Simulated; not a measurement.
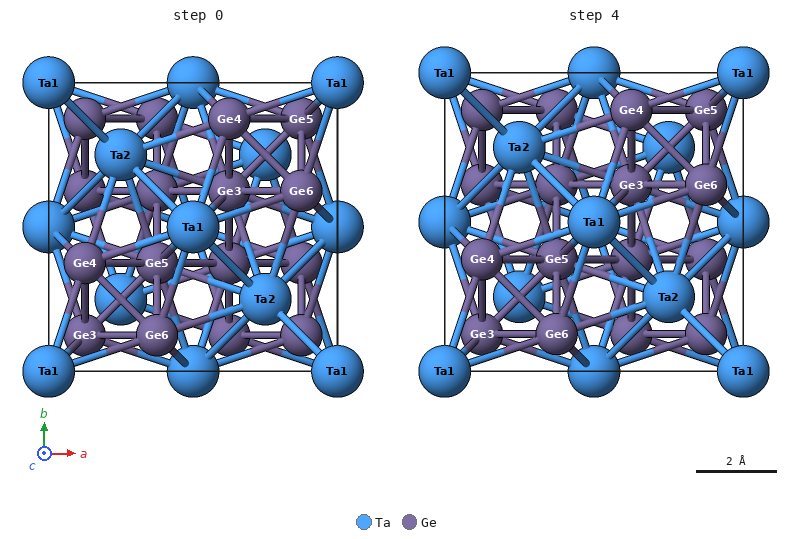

The structure of crystalline TaGe$_{2}$ (built on the cubic Laves (C15)_227 type) (coarse preliminary run) before (left) and after (right) a relaxation, at one scale.

Style: ball-and-stick. Shown: the conventional cell (4 times the calculation's cell), along the c axis. Lengths and directions refer to the drawn axes.

Case: cubic Laves (C15) type (Fd-3m, No. 227).

Level of theory: DFT PBE, scalar-relativistic, plane waves, PAW. (plane-wave cutoff 420 eV; k-point mesh 4 × 4 × 4; occupations gaussian; smearing width 0.1 eV; no spin polarisation; cell and atoms relaxed; force threshold 0.04 eV/Å; at most 70 steps)

### What changed between the two?

The energy falls by 68.3 meV per atom in 3 accepted moves (4 points after the start). All forces vanish by symmetry, so only the cell relaxes. The pressure goes from 14.07 to 0.03 GPa. The SCF was repeated once at an unchanged geometry on a basis and grid sized afresh for the cell, which shifted the energy by 0.6 meV per atom at most. The atoms keep their places relative to the cell (all moves are under 0.005 Å). The drawn cell changes as follows: a = b = c 7.250 → 7.497 Å (+3.4 %); the volume changes by +10.6 %. Some distances before and after: Ta1–Ta2 3.139 → 3.246 Å, Ta1–Ge3 3.006 → 3.108 Å, Ge3–Ge4 2.563 → 2.650 Å. The space group stays Fd-3m (No. 227). Cost: 16 s on 1 thread of Arm Neoverse V1, on a shared host, peak memory 0.38 GiB.
